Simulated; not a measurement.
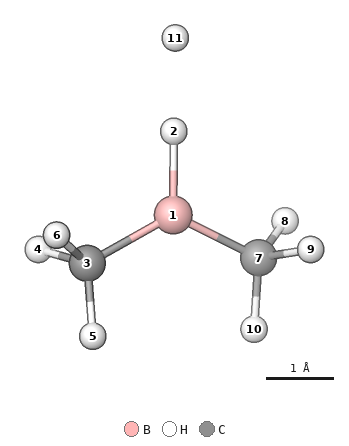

Figure 1. The structure as given in the input (ball-and-stick view, seen at a tilt; atoms are numbered from 1 in the order of the input). Bond lengths as drawn: B–C 1.55 Å, B–H 1.27 Å and C–H 1.11 Å.

# C2H8B: nudged elastic band

The run: nudged elastic band of C2H8B, multiplicity 2. Method and program: UKS LDA/6-31G*.

One setting was made poor on purpose. It belongs to a series of runs on one base structure; here: band between the two ends. Figures and captions count atoms from 1; the log counts them from 0 in places.

What the program printed
```
Engine: dft, aarch64-unknown-linux-gnu
Functional definition: SPW92
  exchange = slater_x
  correlation = pw_c
839 factors; their error is unknown
mean field evaluation 1: about -2837.7065 eV, gradient 4.7e1 eV
mean field evaluation 2: about -2823.8505 eV, gradient 6.5e1 eV
mean field evaluation 4: about -2848.0097 eV, gradient 3.0e0 eV
mean field evaluation 8: about -2848.0642 eV, gradient 2.2e-2 eV
mean field evaluation 16: about -2848.0116 eV, gradient 3.4e-5 eV
mean field -2848.01157006 eV, -104.6624947480 hartree, gradient 3.4e-5 eV, S^2 0.751054; 0 other end points of the search recorded, 0 dependent functions left out
the calculation of the forces begins
reference -2848.01159345 eV, -104.6624956077 hartree; 13, 12 occupied and 48, 49 virtual orbitals, 839 factors
839 factors; their error is unknown
mean field evaluation 32: about -2847.9278 eV, gradient 6.2e-5 eV
mean field -2847.92782933 eV, -104.6594173329 hartree, gradient 6.2e-5 eV, S^2 0.751522; 0 other end points of the search recorded, 0 dependent functions left out
[... from here on the field's lines of each further geometry are left out, up to the last ...]
NEB iter   1: max|band force component| = 1.149e0 eV/Å  barrier→ = 0.1785 eV  barrier← = 0.0947 eV  Δτ_max = 0.0612 Å  (133 SCF iters)
NEB iter   2: max|band force component| = 6.335e-1 eV/Å  barrier→ = 0.1374 eV  barrier← = 0.0536 eV  Δτ_max = 0.2000 Å  (55 SCF iters)
NEB iter   3: max|band force component| = 5.944e0 eV/Å  barrier→ = 0.4751 eV  barrier← = 0.3913 eV  Δτ_max = 0.0998 Å  (59 SCF iters)
NEB iter   4: max|band force component| = 1.297e0 eV/Å  barrier→ = 0.1267 eV  barrier← = 0.0429 eV  Δτ_max = 0.1952 Å  (56 SCF iters)
NEB iter   5: max|band force component| = 2.036e-1 eV/Å  barrier→ = 0.0927 eV  barrier← = 0.0089 eV  CI = image 2  Δτ_max = 0.2000 Å  (56 SCF iters)
NEB iter   6: max|band force component| = 3.663e-1 eV/Å  barrier→ = 0.0892 eV  barrier← = 0.0054 eV  CI = image 2  Δτ_max = 0.1006 Å  (56 SCF iters)
NEB iter   7: max|band force component| = 4.536e-1 eV/Å  barrier→ = 0.0852 eV  barrier← = 0.0015 eV  CI = image 2  Δτ_max = 0.0503 Å  (57 SCF iters)
NEB iter   8: max|band force component| = 3.204e-1 eV/Å  barrier→ = 0.0795 eV  barrier← = -0.0042 eV  CI = image 2  Δτ_max = 0.1008 Å  (58 SCF iters)
NEB iter   9: max|band force component| = 2.234e-1 eV/Å  barrier→ = 0.0696 eV  barrier← = -0.0142 eV  CI = image 2  Δτ_max = 0.1960 Å  (56 SCF iters)
NEB iter  10: max|band force component| = 1.975e-1 eV/Å  barrier→ = 0.0749 eV  barrier← = -0.0088 eV  CI = image 2  Δτ_max = 0.1001 Å  (56 SCF iters)
NEB iter  11: max|band force component| = 6.474e-1 eV/Å  barrier→ = 0.0832 eV  barrier← = -0.0005 eV  CI = image 2  Δτ_max = 0.0496 Å  (57 SCF iters)
NEB iter  12: max|band force component| = 2.550e-1 eV/Å  barrier→ = 0.0767 eV  barrier← = -0.0071 eV  CI = image 2  Δτ_max = 0.0989 Å  (58 SCF iters)
NEB iter  13: max|band force component| = 6.088e-1 eV/Å  barrier→ = 0.0860 eV  barrier← = 0.0022 eV  CI = image 1  Δτ_max = 0.2000 Å  (57 SCF iters)
NEB iter  14: max|band force component| = 5.574e-1 eV/Å  barrier→ = 0.0739 eV  barrier← = -0.0099 eV  CI = image 2  Δτ_max = 0.1930 Å  (58 SCF iters)
NEB iter  15: max|band force component| = 5.651e-1 eV/Å  barrier→ = 0.0948 eV  barrier← = 0.0110 eV  CI = image 1  Δτ_max = 0.2000 Å  (56 SCF iters)
NEB iter  16: max|band force component| = 2.699e-1 eV/Å  barrier→ = 0.0785 eV  barrier← = -0.0052 eV  CI = image 1  Δτ_max = 0.0787 Å  (60 SCF iters)
NEB iter  17: max|band force component| = 1.127e-1 eV/Å  barrier→ = 0.0736 eV  barrier← = -0.0101 eV  CI = image 1  Δτ_max = 0.1009 Å  (57 SCF iters)
NEB iter  18: max|band force component| = 3.387e-1 eV/Å  barrier→ = 0.0730 eV  barrier← = -0.0107 eV  CI = image 2  Δτ_max = 0.0501 Å  (57 SCF iters)
NEB iter  19: max|band force component| = 1.799e-1 eV/Å  barrier→ = 0.0698 eV  barrier← = -0.0139 eV  CI = image 2  Δτ_max = 0.0981 Å  (58 SCF iters)
NEB iter  20: max|band force component| = 1.597e-1 eV/Å  barrier→ = 0.0756 eV  barrier← = -0.0082 eV  CI = image 2  Δτ_max = 0.1042 Å  (58 SCF iters)
NEB iter  21: max|band force component| = 2.124e-1 eV/Å  barrier→ = 0.0793 eV  barrier← = -0.0045 eV  CI = image 2  Δτ_max = 0.0495 Å  (60 SCF iters)
NEB iter  22: max|band force component| = 1.538e-1 eV/Å  barrier→ = 0.0808 eV  barrier← = -0.0029 eV  CI = image 2  Δτ_max = 0.0500 Å  (57 SCF iters)
NEB iter  23: max|band force component| = 1.604e-1 eV/Å  barrier→ = 0.0821 eV  barrier← = -0.0017 eV  CI = image 2  Δτ_max = 0.0492 Å  (57 SCF iters)
NEB iter  24: max|band force component| = 1.575e-1 eV/Å  barrier→ = 0.0840 eV  barrier← = 0.0003 eV  CI = image 2  Δτ_max = 0.0493 Å  (55 SCF iters)
NEB iter  25: max|band force component| = 1.413e-1 eV/Å  barrier→ = 0.0826 eV  barrier← = -0.0012 eV  CI = image 2  Δτ_max = 0.0437 Å  (56 SCF iters)
NEB iter  26: max|band force component| = 9.465e-2 eV/Å  barrier→ = 0.0821 eV  barrier← = -0.0016 eV  CI = image 2  Δτ_max = 0.0494 Å  (57 SCF iters)
NEB iter  27: max|band force component| = 9.108e-2 eV/Å  barrier→ = 0.0830 eV  barrier← = -0.0007 eV  CI = image 2  Δτ_max = 0.0492 Å  (56 SCF iters)
NEB iter  28: max|band force component| = 7.235e-2 eV/Å  barrier→ = 0.0835 eV  barrier← = -0.0002 eV  CI = image 2  Δτ_max = 0.0228 Å  (58 SCF iters)
NEB iter  29: max|band force component| = 3.915e-2 eV/Å  barrier→ = 0.0833 eV  barrier← = -0.0005 eV  CI = image 2  Δτ_max = 0.0191 Å  (51 SCF iters)
the calculation of the forces begins
reference -2847.95947716 eV, -104.6605803694 hartree; 13, 12 occupied and 48, 49 virtual orbitals, 839 factors
839 factors; their error is unknown
mean field evaluation 512: about -2847.9282 eV, gradient 7.3e-4 eV
mean field -2847.92820643 eV, -104.6594311911 hartree, gradient 2.5e-5 eV, S^2 0.751521; 1 other end points of the search recorded, 0 dependent functions left out
the calculation of the forces begins
reference -2847.92822978 eV, -104.6594320492 hartree; 13, 12 occupied and 48, 49 virtual orbitals, 839 factors
NEB iter  30: max|band force component| = 3.906e-2 eV/Å  barrier→ = 0.0834 eV  barrier← = -0.0004 eV  CI = image 2  Δτ_max = 0.0000 Å  (84 SCF iters)
```

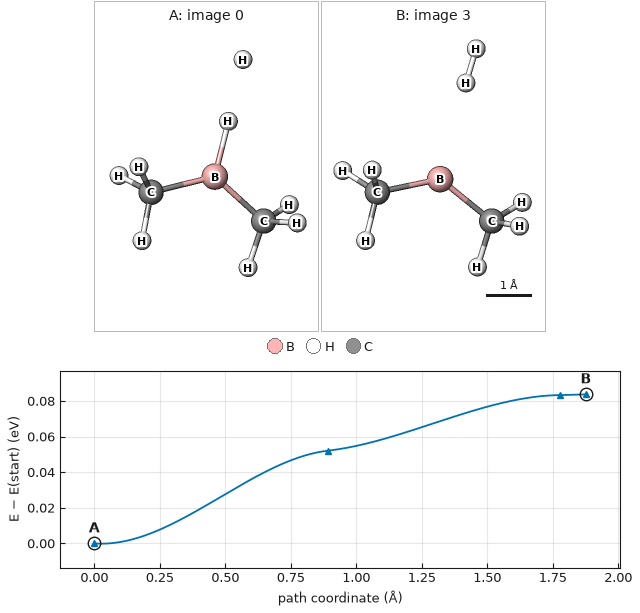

Figure 2. Images of the last band (counted from 0; ball-and-stick, seen at a tilt) above the energy along the path; the line is a cubic interpolation that uses the forces. No image lies above both ends; the end is 0.084 eV above the start. The path is 1.88 Å long. The band converged in 30 iterations.

```
Total energy: -2847.92822978 eV, -104.6594320492 hartree
Atom 0 at    -0.016738     0.076614    -0.275244 Å, force    -0.003189    -0.005952    -0.005520 eV/Å
Atom 1 at     0.020653    -0.075165     1.938105 Å, force    -0.003946     0.005803    -0.000409 eV/Å
Atom 2 at     1.401097     0.091537    -0.867036 Å, force    -0.001671     0.020278     0.021250 eV/Å
Atom 3 at     1.701845    -0.980262    -0.909346 Å, force    -0.006022    -0.002223     0.000041 eV/Å
Atom 4 at     1.467850     0.477697    -1.906590 Å, force    -0.002197    -0.003700    -0.005257 eV/Å
Atom 5 at     2.162700     0.587093    -0.237840 Å, force     0.004130    -0.003901    -0.007419 eV/Å
Atom 6 at    -1.405749    -0.000089    -0.934117 Å, force     0.012321    -0.015567    -0.005755 eV/Å
Atom 7 at    -1.967633    -0.875219    -0.550256 Å, force    -0.001478     0.004699     0.001683 eV/Å
Atom 8 at    -2.009275     0.874192    -0.614483 Å, force     0.002474     0.005708     0.001601 eV/Å
Atom 9 at    -1.409724    -0.035538    -2.045127 Å, force    -0.003788     0.001074    -0.000250 eV/Å
Atom 10 at     0.054976    -0.140961     2.730432 Å, force     0.003365    -0.006219     0.000035 eV/Å
Dipole moment:    -0.006579    -0.025910    -0.322726 e Å
this run last wrote the band of iteration 30 to [file]; this run last wrote the band within `neb.f_tol` of iteration 29 to [file]
```

The last band as extended XYZ (Å, eV, eV/Å)
```
11
Properties=species:S:1:pos:R:3:forces:R:3 image=0 energy=-2848.01157
B     0.0039   -0.0066   -0.1110   -0.0071   0.0023  -0.0069
H    -0.0033   -0.1018    1.1509    0.0010  -0.0020   0.0179
C     1.3880    0.0788   -0.7936    0.0040  -0.0046  -0.0113
H     1.8104   -0.9510   -0.7395   -0.0048   0.0151   0.0007
H     1.3727    0.3700   -1.8603    0.0044  -0.0020   0.0108
H     2.1126    0.7038   -0.2384   -0.0054  -0.0060  -0.0070
C    -1.3778   -0.0030   -0.8053   -0.0134  -0.0070   0.0042
H    -2.0579   -0.7721   -0.3898    0.0080   0.0138  -0.0117
H    -1.8633    0.9620   -0.5353    0.0104  -0.0120  -0.0067
H    -1.3599   -0.0731   -1.9087    0.0018   0.0022   0.0144
H    -0.0254   -0.2071    2.5596    0.0011   0.0003  -0.0045
11
Properties=species:S:1:pos:R:3:forces:R:3 image=1 energy=-2847.95946
B    -0.0109    0.3748   -0.1986   -0.0083   0.0316   0.0013
H    -0.0016    0.0762    1.5480   -0.0059   0.0002  -0.0218
C     1.3977    0.0906   -0.7614    0.0109  -0.0387   0.0415
H     1.5536   -1.0113   -0.7690   -0.0077   0.0124   0.0015
H     1.4662    0.4021   -1.8244   -0.0142   0.0105  -0.0002
H     2.2394    0.5365   -0.2019    0.0028  -0.0075  -0.0009
C    -1.3885    0.0599   -0.8244   -0.0056   0.0169   0.0064
H    -1.7910   -0.8538   -0.3386    0.0180  -0.0023   0.0233
H    -2.1408    0.8474   -0.6250   -0.0003  -0.0132   0.0024
H    -1.3621   -0.1372   -1.9168    0.0108  -0.0087   0.0057
H     0.0380   -0.3853    2.2406   -0.0006  -0.0013  -0.0592
11
Properties=species:S:1:pos:R:3:forces:R:3 image=2 energy=-2847.92821
B    -0.0167    0.0766   -0.2752   -0.0032  -0.0060  -0.0055
H     0.0207   -0.0752    1.9381   -0.0039   0.0058  -0.0004
C     1.4011    0.0915   -0.8670   -0.0017   0.0203   0.0213
H     1.7018   -0.9803   -0.9093   -0.0060  -0.0022   0.0000
H     1.4679    0.4777   -1.9066   -0.0022  -0.0037  -0.0053
H     2.1627    0.5871   -0.2378    0.0041  -0.0039  -0.0074
C    -1.4057   -0.0001   -0.9341    0.0123  -0.0156  -0.0058
H    -1.9676   -0.8752   -0.5503   -0.0015   0.0047   0.0017
H    -2.0093    0.8742   -0.6145    0.0025   0.0057   0.0016
H    -1.4097   -0.0355   -2.0451   -0.0038   0.0011  -0.0003
H     0.0550   -0.1410    2.7304    0.0034  -0.0062   0.0000
11
Properties=species:S:1:pos:R:3:forces:R:3 image=3 energy=-2847.92783
B    -0.0140    0.0604   -0.2739   -0.0017   0.0021  -0.0022
H     0.0200   -0.0507    1.9428   -0.0005   0.0023   0.0022
C     1.4014    0.0698   -0.8707   -0.0024   0.0088   0.0031
H     1.6859   -1.0055   -0.9339   -0.0017  -0.0029  -0.0007
H     1.4665    0.4720   -1.9045    0.0015  -0.0020   0.0009
H     2.1746    0.5430   -0.2388   -0.0005  -0.0003  -0.0007
C    -1.4049    0.0084   -0.9312    0.0036  -0.0132  -0.0031
H    -1.9602   -0.8843   -0.5786   -0.0005   0.0057  -0.0004
H    -2.0129    0.8658   -0.5766    0.0041   0.0024  -0.0002
H    -1.4124    0.0133   -2.0429   -0.0029   0.0002   0.0032
H     0.0559   -0.0924    2.7368    0.0010  -0.0032  -0.0021
```

The run was set up as follows.

Input file
```yaml
crystal:
  periodic: [false, false, false]
  atoms:
    - { symbol: B, position_ang: [0.003938, -0.00661, -0.110995] }
    - { symbol: H, position_ang: [-0.003277, -0.101842, 1.150901] }
    - { symbol: C, position_ang: [1.387992, 0.078845, -0.793603] }
    - { symbol: H, position_ang: [1.81042, -0.950981, -0.73947] }
    - { symbol: H, position_ang: [1.372725, 0.370013, -1.860331] }
    - { symbol: H, position_ang: [2.112597, 0.703769, -0.238406] }
    - { symbol: C, position_ang: [-1.377802, -0.002956, -0.805321] }
    - { symbol: H, position_ang: [-2.057918, -0.772079, -0.389843] }
    - { symbol: H, position_ang: [-1.863314, 0.961991, -0.535301] }
    - { symbol: H, position_ang: [-1.359948, -0.073141, -1.908741] }
    - { symbol: H, position_ang: [-0.025411, -0.207109, 2.559609] }
magnetization:
  spin_polarized: true
  initial_magnetization: 1
basis:
  gaussian: { orbitals: "6-31G*" }
hamiltonian:
  xc: lda
neb:
  order_check: false
  images: 2
  f_tol: 0.05
  max_iterations: 60
  climbing: true
  final_atoms:
    - { symbol: B, position_ang: [-0.01404583, 0.06042387, -0.27392395] }
    - { symbol: H, position_ang: [0.01995142, -0.05072732, 1.94284307] }
    - { symbol: C, position_ang: [1.4014062, 0.06980625, -0.87073644] }
    - { symbol: H, position_ang: [1.68588439, -1.00551122, -0.93392434] }
    - { symbol: H, position_ang: [1.46653164, 0.47201575, -1.90450457] }
    - { symbol: H, position_ang: [2.17458596, 0.54302758, -0.23879495] }
    - { symbol: C, position_ang: [-1.40485678, 0.00843285, -0.93120288] }
    - { symbol: H, position_ang: [-1.96015557, -0.88430112, -0.57864702] }
    - { symbol: H, position_ang: [-2.01287404, 0.86579717, -0.57655327] }
    - { symbol: H, position_ang: [-1.41237252, 0.0133019, -2.04285213] }
    - { symbol: H, position_ang: [0.05594713, -0.09236572, 2.73679548] }
  initial_path:
    images:
      - { positions_ang: [[0.003938, -0.00661, -0.110995], [-0.003277, -0.101842, 1.150901], [1.387992, 0.078845, -0.793603], [1.81042, -0.950981, -0.73947], [1.372725, 0.370013, -1.860331], [2.112597, 0.703769, -0.238406], [-1.377802, -0.002956, -0.805321], [-2.057918, -0.772079, -0.389843], [-1.863314, 0.961991, -0.535301], [-1.359948, -0.073141, -1.908741], [-0.025411, -0.207109, 2.559609]] }
      - { positions_ang: [[0.00110012, -0.00194601, -0.03699865], [-0.00222238, -0.03257986, 1.34363227], [1.38669402, 0.02555107, -0.79698411], [1.74706399, -1.01540991, -0.89138992], [1.29136428, 0.46055653, -1.8046379], [2.14106288, 0.59284222, -0.21730967], [-1.38270299, -0.0009736, -0.80265666], [-1.98327076, -0.87735404, -0.51100415], [-1.9472984, 0.90753892, -0.51011335], [-1.24157672, 0.00860345, -1.89723975], [-0.01021205, -0.06692875, 2.45320088]] }
      - { positions_ang: [[-0.00489448, 0.02039861, -0.0913083], [0.00552042, -0.01554163, 1.60761296], [1.39116542, 0.02253815, -0.82269526], [1.70555212, -1.03358665, -0.95620803], [1.32263316, 0.49455745, -1.81936242], [2.16172587, 0.53926175, -0.21743932], [-1.39172124, 0.00282268, -0.84461728], [-1.95068329, -0.91476142, -0.57393882], [-1.99715174, 0.87547431, -0.52386411], [-1.25905156, 0.03741775, -1.94194346], [0.01690732, -0.02868099, 2.51226304]] }
      - { positions_ang: [[-0.01404583, 0.06042387, -0.27392395], [0.01995142, -0.05072732, 1.94284307], [1.4014062, 0.06980625, -0.87073644], [1.68588439, -1.00551122, -0.93392434], [1.46653164, 0.47201575, -1.90450457], [2.17458596, 0.54302758, -0.23879495], [-1.40485678, 0.00843285, -0.93120288], [-1.96015557, -0.88430112, -0.57864702], [-2.01287404, 0.86579717, -0.57655327], [-1.41237252, 0.0133019, -2.04285213], [0.05594713, -0.09236572, 2.73679548]] }
```

Run as:
```bash
dft run input.yaml --threads 1 --pin off --max-ram 2048MiB --backend cpu --events-out ev --progress --plain --runs-dir out
```

Results in brief

| quantity | value |
| --- | --- |
| outcome | converged |
| highest image above the start | 0.083 eV |
| highest image above the end | 0.000 eV |
| hardware | 1 thread of Arm Neoverse V2, 24 GiB of memory available, shared host |
| wall time | 74 s |
| peak memory | 0.12 GiB |

Remarks

A deliberately poor setting: few images. Whether the highest image is a saddle point, and of what order, was not checked.
